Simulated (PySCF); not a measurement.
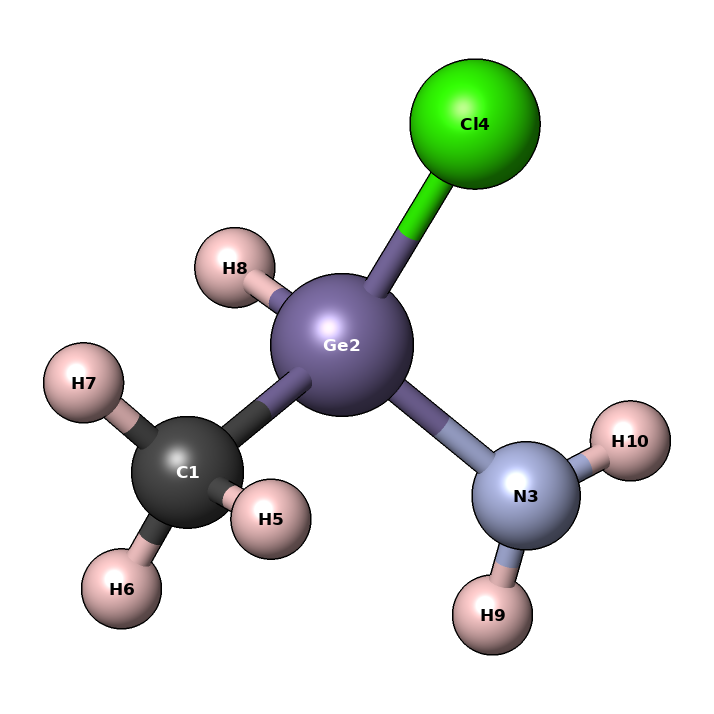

Every bond is drawn as one stick. The geometry was computed by an optimisation with GFN2-xTB. No frequency run is at hand to confirm it as a minimum. Computed with PBE0/pcSseg-1 (PySCF 2.14.0).

List the Mayer bond orders of C1–Ge2, C1–H5, C1–H6, C1–H7, Ge2–N3, Ge2–Cl4, Ge2–H8, N3–H9, N3–H10.

```
   bond  Mayer order  length (Å)
 C1–Ge2         1.00       1.974
  C1–H5         0.94       1.087
  C1–H6         0.94       1.086
  C1–H7         0.95       1.086
 Ge2–N3         0.96       1.821
Ge2–Cl4         0.95       2.103
 Ge2–H8         0.90       1.532
  N3–H9         0.94       1.009
 N3–H10         0.94       1.010
```

The geometry is semi-empirical. Around Ge such bond lengths and angles can be off by a tenth of an ångström or more and by several degrees, and values that hang on the shape move with them.

Cost: the PBE0/pcSseg-1 NMR shielding run behind this (10 atoms in its input) took 12 s of wall time on one thread of Intel Xeon 6975P-C, with a peak memory of 0.66 GiB. The host was shared with other jobs, which can slow a run.
